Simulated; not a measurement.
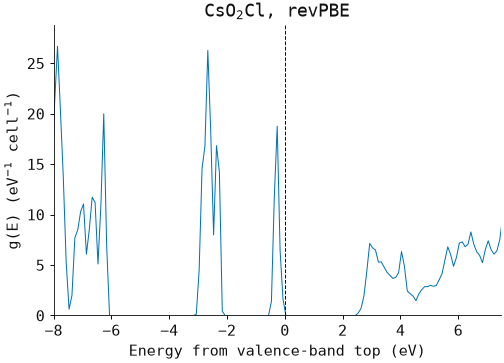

Density of states. Energies are counted from the top of the valence band.

The material is CsO$_{2}$Cl, space group Cmcm (No. 63), 8 atoms in the primitive cell; a = 4.81 Å, b = 4.81 Å, c = 8.57 Å, α = 90.00°, β = 90.00°, γ = 90.64°.

Method: revPBE, built-in PAW, no spin polarisation, no spin-orbit coupling, 6×6×3 k mesh in the self-consistent step, 420 eV cutoff, Gaussian smearing of 0.05 eV.

> Is there a gap at the Fermi level, and how wide?

There is a gap; over the k points computed it is 2.48 eV.

> Where is the tallest peak of the filled states in the window?

Within the window shown, the tallest peak of the filled states lies 2.7 eV under the valence-band top, at about 26 states per eV and cell.

The density of states comes from the program's own step for it, whose mesh and broadening can differ from those of the self-consistent step. Odd divisions of the mesh miss points on the zone boundary, where band edges often lie, so the gap on the mesh can be too wide. The PAW data sets were made with another functional. LDA, GGA and most meta-GGA functionals understate gaps. The cell comes from a database of computed structures, and whether it is the stable form of this composition wasn't checked.

Run time: the run behind this (8 atoms in its input) took 7.6 s (wall time) on 4 threads of Arm Neoverse V2. The command was `dft run input.yaml --threads 4 --pin off --max-ram 11264MiB --backend cpu --events-out ev --progress --plain --runs-dir out`. The host was shared, so the time is rough. The program was a development build.
